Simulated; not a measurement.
**KCl(001) slab, 2 layers: phonons and vibrational spectra**

Wanted: vibrations and spectra of KCl(001) slab, 2 layers; the cell is already relaxed. After the zone centre comes a 4×4×1 q mesh on a 4×4×1 k mesh.

Calculated with an electronic-structure code; DFT PBE, scalar-relativistic, plane waves, PAW; PAW set soft_1.

## Step 1: Set-up

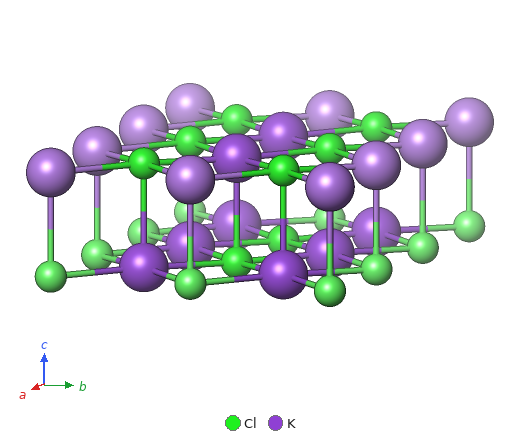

The cell as given, slightly off an axis (chlorine green, potassium purple). 2×1×1 cells are drawn. Some periodic images of atoms are drawn too.

The cell holds 4 atoms: 2 Cl and 2 K. Cell: a = 4.425 Å, b = 4.425 Å, c = 30.090 Å, α = 90.0°, β = 90.0°, γ = 90.0°. Vacuum lies along c.

## Step 2: Linear response at the zone centre

The cell comes from relaxations at this level that are not shown. The zone centre comes first: it holds the modes that light can see, as far as symmetry allows. The response to a homogeneous field gives the Born charges and the dielectric tensor.

input.yaml reads:

```yaml
crystal:
  lattice:
    - [3.1288768475, 3.1288768475, 0.0]
    - [-3.1288768475, 3.1288768475, 0.0]
    - [0.0, 0.0, 30.09002742]
  atoms:
    - { symbol: Cl, position: [0.5, 0.5, 0.2146279189] }
    - { symbol: Cl, position: [0.0, 0.0, 0.3219285878] }
    - { symbol: K, position: [0.0, 0.0, 0.2166299311] }
    - { symbol: K, position: [0.5, 0.5, 0.3199265757] }
  periodic: [true, true, false]
kpoints:
  mp_grid: { grid: [4, 4, 1] }
hamiltonian:
  xc: pbe
  pseudopotentials: { kind: paw, paw: { folder: soft_1 } }
scf:
  occupations: { method: fixed }
output:
  eigenvalues: true
phonons:
  method: dfpt
  dielectric: true
```

The run is started by

```
$ dft run input.yaml --threads 4 --pin off --max-ram 16384MiB --backend cpu --events-out ev --progress --plain --runs-dir out
```

Numbers of over 12 decimals in the logs are rounded to 6 here.

Log:

```text
Warning: phonons.dielectric: true without phonons.rigid_motions: the static dielectric tensor ε⁰ will be withheld (ε∞, Z* and the rows of modes are given); for a crystal or a slab, whose only rigid motions are the translations, set phonons.rigid_motions: translations
Warning: crystal.symmetry: narrowed to the stabiliser of the run's FFT grids — unitary ops 16 → 8. A phonons.method: dfpt run fills in the rows of the dynamical matrix that it does not solve by its symmetry operations, which is exact only for operations that map its FFT grids onto themselves: filled in by any other, the frequencies could depend on the order in which like atoms are typed, or, by more than the grids' own error, on where the crystal sits among the grids' points. Excluded: 8 operations. The run can therefore solve more perturbations, solve them on more k-points, or both, and cost more. [rest of the remark cut]
Engine: dft, aarch64-unknown-linux-gnu
Pseudopotentials: kind: paw
Pseudopotential: Cl, paw, valence charge 7, recommended cutoff 420 eV (normal), soft_1/Cl.paw
Pseudopotential: K, paw, valence charge 9, recommended cutoff 420 eV (normal), soft_1/K.paw
Functional definition: PBE
  parameter kappa = 0.804
  parameter beta = 0.066725
  exchange = pbe_x(kappa = kappa, mu = beta*pi^2/3)
  correlation = pbe_c(beta = beta)
Crystal: 4 atoms, lattice volume = 589.155 Å³
Basis set: ecut = 420 eV, 11637 PW (Γ), exchange–correlation on 60×60×432 points (8 copies of the dense FFT grid, shifted against one another)
Bands: 20, of which v1, the nominal top of the filled ones, is band 16 counted from 1 (15 counted from 0)
Symmetry: 16 space group operations
k-points: 7 of 16 (irreducible under 2 space group operations, time reversal used)
Non-local potential: Cl, projectors of the file, l = 0: 2, l = 1: 2, l = 2: 1
Non-local potential: K, projectors of the file, l = 0: 3, l = 1: 2, l = 2: 2
PAW form: soft (Blöchl's): semilocal exchange-correlation on the pseudo side does not see the compensation charge
PAW one-centre angular grid: Cl, 110 points (default); XC on 64 Gauss nodes
PAW one-centre angular grid: K, 110 points (default); XC on 64 Gauss nodes
Initial density: superposition of atomic densities (neutral atoms: chi_scale 0, normalization atom)
Initial wavefunctions: pseudopotential atomic-orbital guess
Functional: x = pbe(κ = 0.804, μ = 0.219515), c = pbe(β = 0.066725)
SCF iter   1: F=—  HF=-5243.223164 eV  |F-HF|=—  |Δ(HF+E_count)|=         —  Δρ=1.31e-2  dr2=2.95e0  ethr=3.10e-3  ⟨swp⟩=7.9  Hψ=761  notcnv=0  defer=12
preconditioner: auto → Resta (q_TF=auto, 1.679 Å⁻¹)  ε∞=1.3  [insulator: Δε(μ)=6.403 eV  Ē_g=14.143 eV  n_scr=52 (ndim 8)  ℏωp=8.1 eV  f_vac=0.710  ε∞_Penn≈1.3  vacuum switching on, ρ_ref=1.5e-2 e/Å³]
SCF iter   2: F=—  HF=-5242.186946 eV  |F-HF|=—  |Δ(HF+E_count)|=    1.04e0  Δρ=5.27e-3  dr2=1.90e-1  ethr=3.10e-3  ⟨swp⟩=3.6  Hψ=363  notcnv=0  defer=12
SCF iter   3: F=—  HF=-5242.168697 eV  |F-HF|=—  |Δ(HF+E_count)|=   1.82e-2  Δρ=2.32e-3  dr2=4.11e-2  ethr=5.94e-4  ⟨swp⟩=2.6  Hψ=210  notcnv=0  defer=14
SCF iter   4: F=—  HF=-5242.170249 eV  |F-HF|=—  |Δ(HF+E_count)|=   1.55e-3  Δρ=2.38e-4  dr2=2.52e-4  ethr=1.29e-4  ⟨swp⟩=3.4  Hψ=220  notcnv=0  defer=14
SCF iter   5: F=—  HF=-5242.170253 eV  |F-HF|=—  |Δ(HF+E_count)|=   4.07e-6  Δρ=6.10e-5  dr2=3.09e-5  ethr=7.88e-7  ⟨swp⟩=3.1  Hψ=331  notcnv=0  defer=14
SCF iter   6: F=—  HF=-5242.170265 eV  |F-HF|=—  |Δ(HF+E_count)|=   1.18e-5  Δρ=2.90e-5  dr2=3.58e-6  ethr=9.66e-8  ⟨swp⟩=2.3  Hψ=244  notcnv=0  defer=14
SCF iter   7: F=—  HF=-5242.170263 eV  |F-HF|=—  |Δ(HF+E_count)|=   1.87e-6  Δρ=6.88e-6  dr2=3.28e-7  ethr=1.12e-8  ⟨swp⟩=2.1  Hψ=258  notcnv=0  defer=14
SCF iter   8: F=—  HF=-5242.170298 eV  |F-HF|=—  |Δ(HF+E_count)|=   3.50e-5  Δρ=1.98e-6  dr2=1.05e-8  ethr=1.02e-9  ⟨swp⟩=2.7  Hψ=261  notcnv=0  defer=14
SCF iter   9: F=—  HF=-5242.170298 eV  |F-HF|=—  |Δ(HF+E_count)|=   1.11e-8  Δρ=2.59e-7  dr2=7.22e-10  ethr=3.29e-11  ⟨swp⟩=2.6  Hψ=254  notcnv=0  defer=14
SCF iter  10: F=-5242.170298 eV  HF=-5242.170298 eV  |F-HF|=5.18e-11  |Δ(HF+E_count)|=  3.91e-11  Δρ=4.10e-8  dr2=5.64e-12  ethr=1.00e-12  ⟨swp⟩=20.4  Hψ=1378  notcnv=0
SCF 1 converged in 10 iterations: F = -5242.170298 eV  dr2 = 5.64e-12
  greatest PAW one-centre occupation: 0.987 electrons in one spin orbital (limit 2), on the K atom at site 3 (counted from 0), in its partial waves of l = 0
DFPT response loops at Γ: preconditioner auto → none (the input reference at scf.mixing.eps_inf says where Resta's filter doesn't serve); β = 0.50; Broyden in place of MSR1
── the response to a field inside a basis, on 4×4×1 k-points: an SCF that follows is theirs, and a resumed run solves both again ──
Bands: 17, of which v1, the nominal top of the filled ones, is band 16 counted from 1 (15 counted from 0)
k-points: 3 of 16 (irreducible under 8 space group operations)
Initial density: handed on by an earlier stage of this run
Initial wavefunctions: pseudopotential atomic-orbital guess (no wavefunctions were taken with the density)
Eigensolver: Dense (3 Hₖ)
SCF iter   1: F=—  HF=-5242.166037 eV  |F-HF|=—  |Δ(HF+E_count)|=         —  Δρ=7.20e-5  dr2=6.78e-6  ethr=1.00e-1
preconditioner: auto → Resta (q_TF=auto, 1.679 Å⁻¹)  ε∞=1.4  [insulator: Δε(μ)=5.378 eV  Ē_g=12.845 eV  n_scr=52 (ndim 8)  ℏωp=8.1 eV  f_vac=0.763  ε∞_Penn≈1.4  vacuum switching on, ρ_ref=1.2e-2 e/Å³]
SCF iter   2: F=—  HF=-5242.166041 eV  |F-HF|=—  |Δ(HF+E_count)|=   3.81e-6  Δρ=3.64e-5  dr2=1.74e-6  ethr=2.12e-8
SCF iter   3: F=-5242.166042 eV  HF=-5242.166042 eV  |F-HF|=3.62e-8  |Δ(HF+E_count)|=   1.43e-6  Δρ=1.76e-6  dr2=4.45e-8  ethr=5.43e-9
SCF 1 converged in 3 iterations: F = -5242.166042 eV  dr2 = 4.45e-8
DFPT response loops at Γ: mixed as the last ones told, above
SCF converged after 10 iterations
Free energy (F): -5242.170298 eV
Harris-Foulkes:  -5242.170298 eV  (|F-HF|=5.18e-11)
Internal energy: -5242.170298 eV  (E = F + TS)
E sigma→0 (E₀):  -5242.170298 eV
Fermi energy:    -6.237294 eV
--- Per-component energies (eV) ---
  E_band       = -492.932899
  E_kinetic    = 816.250679
  E_local      = -28282.828818  (includes V_loc(G=0)·N_el)
  E_nonlocal   = 87.692375
  E_hartree    = 13758.151401
  E_xc         = -487.407140
  E_vxc        = -565.774101  (∫ρ·V_xc dr)
  E_paw        = -2882.522281  (= ΣΔE_a)
  E_vpaw       = -64.576105  (= ΣTr[D̂ρ^β])
  E_aug_tail   = 0.000208  (compensation charges beyond the density's cutoff)
  E_ewald      = 11748.493277
  E_smearing   = -0.000000  (= −TS)
  E_closure    = -0.000000  (closes the sum)
  Σ components = -5242.170298   (vs F -5242.170298, Δ=0.00e0)
--- Band table (eV; the first three rows and the last of 7) ---
  k-point 0: bands = [... 12 lower, -6.3357, -6.3357, -6.2373, -6.2373, -1.2786 (-1.2787°), -0.7087 (-0.7095°), 0.1747, 0.4750]
  k-point 1: bands = [... 12 lower, -6.5220, -6.4273, -6.3739, -6.3611, -0.6115 (-0.6117°), -0.2521 (-0.2529°), 0.7233, 0.9588]
  k-point 2: bands = [... 12 lower, -6.4977, -6.4977, -6.4607, -6.4607, 0.7427, 0.7427, 1.0097, 1.0097]
  k-point 6: bands = [... 12 lower, -6.5427, -6.5427, -6.4045, -6.4045, 0.7314, 0.7314, 1.8179, 1.8179]
  ° read free of the cell's end (the report's vacuum.weakly_bound_levels)
--- Phonons (Γ-DFPT): 8 representative perturbations + reference, on 7 of 16 k-points (Σ response iterations 35) ---
  ASR residual: 1.691e-4 → 0.000e0 eV/Å²; symmetrization residual: 3.161e-6 eV/Å²
  The last average, over the group as it would stand without the narrowing to the FFT grids, took up to 2.069e-5 eV/Å² of the zone centre's force constants
  ASR residual per site (eV/Å²): 4.88e-5 1.13e-4 1.69e-4 5.93e-5
  Γ frequencies (cm⁻¹): 0.00 0.00 0.00 46.38 46.38 102.44 107.93 143.48 143.48 145.21 145.21 161.45
  ε∞ (high-frequency dielectric tensor):
        1.290709     0.000000     0.000000
        0.000000     1.290709     0.000000
        0.000000     0.000000     1.126260
  α∞ (the layer's polarisability for a field applied outside it; Å, Gaussian; ε∞ is over the cell's 30.090 Å):
        0.696100     0.000000     0.000000
        0.000000     0.696100     0.000000
        0.000000     0.000000     0.302329
  ε⁰ (static dielectric tensor): not given — the deck does not say what the cell's rigid motions are, and on a molecule in a box or a wire the rigid rotations would enter the sum over the modes at Γ. For a crystal or a slab, whose only rigid motions are the translations, set phonons.rigid_motions: translations.
  Born effective charges Z* (e; rows j = field, columns β = displacement):
    site 0:
        -1.17285    0.00000    0.00000
         0.00000   -1.17285   -0.00000
         0.00000    0.00000   -0.47366
    site 1:
        -1.17285    0.00000    0.00000
         0.00000   -1.17285   -0.00000
         0.00000    0.00000   -0.47366
    site 2:
         1.17285   -0.00000    0.00000
        -0.00000    1.17285   -0.00000
         0.00000   -0.00000    0.47366
    site 3:
         1.17285   -0.00000   -0.00000
        -0.00000    1.17285    0.00000
        -0.00000   -0.00000    0.47366
  Z* charge neutrality: 2.039e-3 e pre-enforcement
  solved inside a basis spanned on kpoints, on 4×4×1 k-points, its susceptibility summed on 8×8×1: ε∞ is read to err by 1.3e-3, Z* by 1.1e-2 e (field_mesh: kpoints solves on kpoints); Z* is corrected for what the basis lacks
  optical modes at Γ without the LO–TO term, one row a degenerate level:
      ω (cm⁻¹)  modes    IR ((D/Å)²/amu)
         46.38      2             0.0000
        102.44      1             0.0000
        107.93      1             0.0000
        143.48      2             6.8276
        145.21      2             0.0000
        161.45      1             0.5568
```

It took 42 s on 4 threads of Arm Neoverse V2, shared host; peak memory 1.1 GiB; 2.6 min of CPU time.

The column dr2 measures how far the density is from self-consistency, as an energy; F and HF (Harris–Foulkes) agree once it is small.

A gap read on the k-mesh alone can miss the band edges.

This step gave:

* gap on the k-mesh: 4.959 eV
* sum-rule residual before enforcement: 1.69e-4 eV/Å²
* miss of the charge sum rule: 0.002039 e
* estimated error of the dielectric tensor: 0.001314
* estimated error of the Born charges: 0.01078 e
* point group: 4/mmm
* area per atom: 4.895 Å²
* highest optical mode at the zone centre (no LO-TO term): 161.4 cm⁻¹
* lowest optical zone-centre mode: 46.38 cm⁻¹
* largest Born charge (third of the trace): -0.9398 e

Without the LO-TO term. Patterns of degenerate modes are one choice out of their space. The modes at Γ (shares of kinetic energy by element, %):

| mode | frequency (cm⁻¹) | symmetry | Cl % | K % |
| --- | --- | --- | --- | --- |
| 1 | 0.0 | acoustic | 48 | 52 |
| 2 | 0.0 | acoustic | 48 | 52 |
| 3 | 0.0 | acoustic | 48 | 52 |
| 4 | 46.4 | Eg | 47 | 53 |
| 5 | 46.4 | Eg | 47 | 53 |
| 6 | 102.4 | A1g | 14 | 86 |
| 7 | 107.9 | A1g | 86 | 14 |
| 8 | 143.5 | Eu | 52 | 48 |
| 9 | 143.5 | Eu | 52 | 48 |
| 10 | 145.2 | Eg | 53 | 47 |
| 11 | 145.2 | Eg | 53 | 47 |
| 12 | 161.4 | A2u | 52 | 48 |

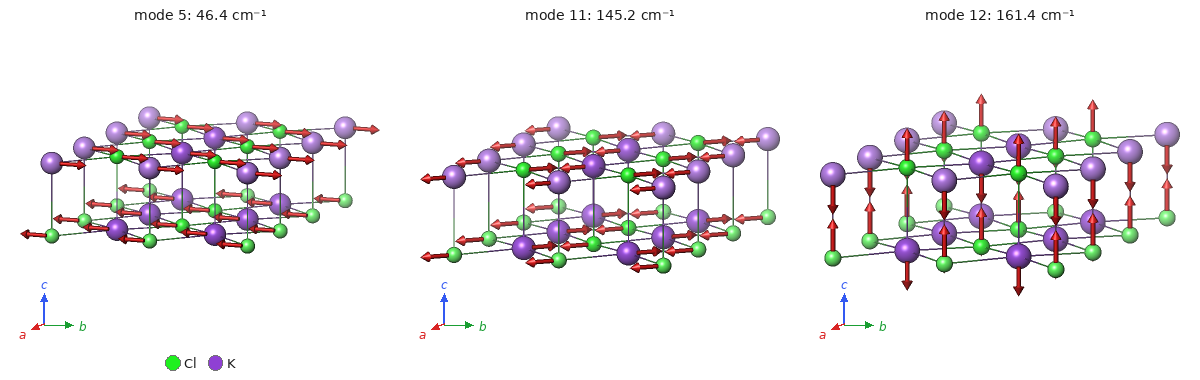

Displacement patterns of modes 5, 11 and 12 at Γ; arrows are exaggerated. 2×1×1 cells are drawn. Some periodic images of atoms are drawn too.

High-frequency dielectric tensor, averaged over the cell of height 30.1 Å or as lengthened by the program, vacuum included. Tensor:

|  | x | y | z |
| --- | --- | --- | --- |
| x | 1.291 | 0 | 0 |
| y | 0 | 1.291 | 0 |
| z | 0 | 0 | 1.126 |

Born charge (rows field, columns displacement) (e), principal values of the symmetric part by kind of site:

| atom | atoms with these values | low | middle | high | mean |
| --- | --- | --- | --- | --- | --- |
| Cl1 | 2 | -1.17 | -1.17 | -0.47 | -0.94 |
| K3 | 2 | 0.47 | 1.17 | 1.17 | 0.94 |

In full for Cl1:

```
-1.17  0.00  0.00
 0.00 -1.17  0.00
 0.00  0.00 -0.47
```

Transverse modes. Lines of the infrared spectrum (strongest = 100):

| position (cm⁻¹) | label | relative intensity |
| --- | --- | --- |
| 46 | Eg | 0.0 |
| 102 | A1g | 0.0 |
| 108 | A1g | 0.0 |
| 144 | Eu | 100 |
| 145 | Eg | 0.0 |
| 161 | A2u | 8.2 |

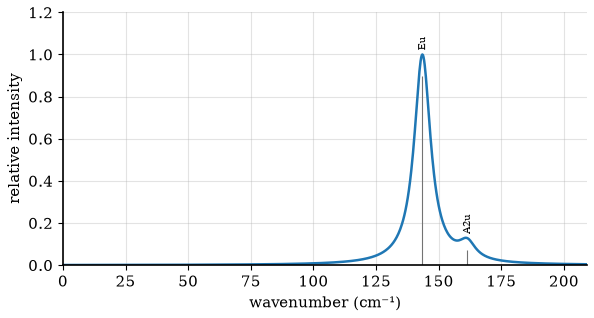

The infrared spectrum, broadened with Lorentzians of width 8 cm⁻¹; bars mark the lines.

Before it was imposed, the acoustic sum rule was missed by 1.7e-4 eV/Å² and the charge sum rule by 0.0020 e. Small misses are needed for a sound result but don't prove that mesh and cutoff are converged. The lowest optical mode is real, 46.4 cm⁻¹.

(Part 1 of 2 ends here.)

[Logs are printed without paths, hosts, clocks, repeated set-up lines and the standing remarks that a program may print on its own settings, such as how far it seeks lower states.]

[Hosts, paths, dates, database ids (printed as entryN), source tags and the programs' standing remarks are cut or masked in the printed files.]
